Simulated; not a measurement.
C3H7AlCl2 (SMILES CC[CH2][Al]([Cl])[Cl])

The calculation's input:

```
crystal:
  periodic: [false, false, false]
  atoms:
    - {symbol: C, position_ang: [-0.019727, -0.529691, -0.221319]}
    - {symbol: C, position_ang: [0.206144, -0.561639, 1.282679]}
    - {symbol: C, position_ang: [-0.225155, 0.735113, 1.972696]}
    - {symbol: Al, position_ang: [-2.090683, 1.184625, 1.659717]}
    - {symbol: Cl, position_ang: [-2.771076, 3.158335, 1.422959]}
    - {symbol: Cl, position_ang: [-3.556316, -0.321078, 1.560176]}
    - {symbol: H, position_ang: [0.318436, -1.455695, -0.710540]}
    - {symbol: H, position_ang: [-1.094469, -0.420821, -0.459925]}
    - {symbol: H, position_ang: [0.514934, 0.311580, -0.691789]}
    - {symbol: H, position_ang: [-0.345983, -1.414064, 1.713782]}
    - {symbol: H, position_ang: [1.272625, -0.758981, 1.489542]}
    - {symbol: H, position_ang: [-0.070110, 0.673075, 3.065562]}
    - {symbol: H, position_ang: [0.392442, 1.586484, 1.634249]}
basis:
  gaussian:
    orbitals: def2-SVPD
hamiltonian:
  xc: pbe0
output: {forces: true, orbitals: {seedname: orbitals}}
```

Command:

```sh
dft run input.yaml --threads 2 --pin off --max-ram 6090MiB --events-out events.jsonl --progress --plain --runs-dir runs
```

Geometry: PBE0-D4/def2-SVP.

Computed with isolated molecule in a Gaussian basis; Kohn-Sham density functional theory, functional PBE0.

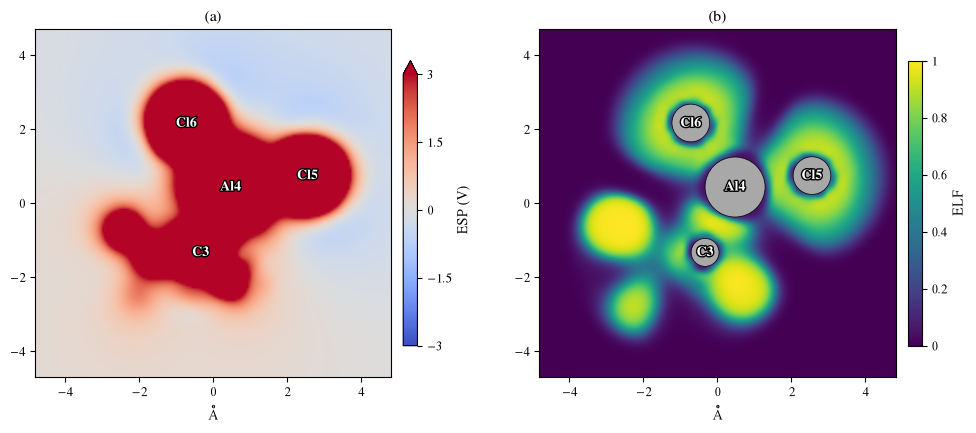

Figure 1. (a) molecular electrostatic potential; (b) ELF on the plane of atoms C3, Al4 and Cl5. Grey discs cover the atomic cores in the ELF map.

### What does the map show?

The section cuts through C, Al and Cl sites.
C–Al (1.94 Å): the ELF peaks at about 0.95 between the atoms; a polar covalent bond.
Al–Cl (2.10 Å): the ELF peaks at about 0.90 in the valence shell of Cl, 0.9 Å from its nucleus, and is about 0.80 at the midpoint.
The ELF also peaks beside Cl5 and Cl6, away from the bonds: lone-pair regions.
In this plane, outside the dense part of the molecule, the potential is most negative (−0.7 V) near Cl5.

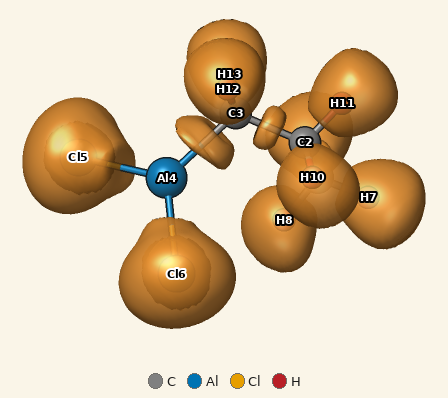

Figure 2. Isosurface of the electron localisation function at 0.8 (orange), seen at a tilt. Only the valence region is drawn (cores and ρ < 0.01 e/Å³ removed).

### Where are the electrons localised?

At this value the surface marks out one region between bonded Al–C atoms (shared pairs), two regions between bonded C–C atoms (shared pairs), seven regions around hydrogen nuclei and two regions on Cl in which the atom's valence shell and bonds are merged. Profiles from the grid: C–C (1.52 Å): the ELF peaks at about 0.95 between the atoms; a shared electron pair.

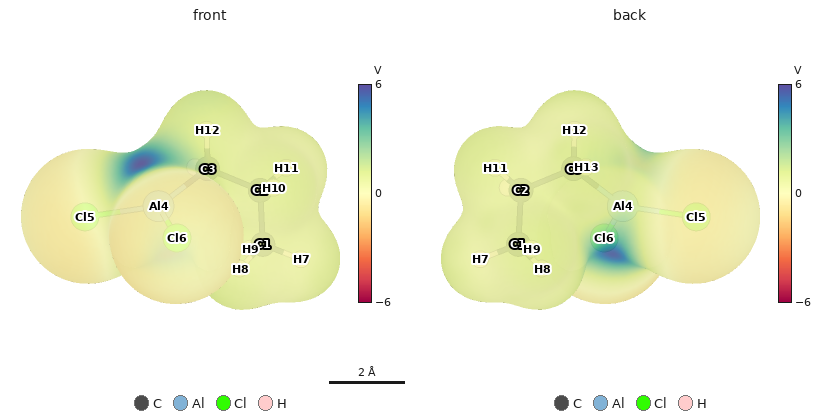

Figure 3. The electrostatic potential painted on the density surface at 0.004 e/bohr³, seen from the front and from behind; the colour scale runs from red (negative) to blue (positive).

### Describe the electrostatic potential map.

The most negative region (about −0.6 V, or −14 kcal/mol for a unit charge) lies over Cl5 and Cl6, the most positive (about +5.3 V, or +122 kcal/mol for a unit charge) over Al4.

Run time: the run behind this (13 atoms in its input) needed 9.6 s (wall time) on 2 threads of Arm Neoverse V1. The host was shared, so the time is rough. The program was a development build.
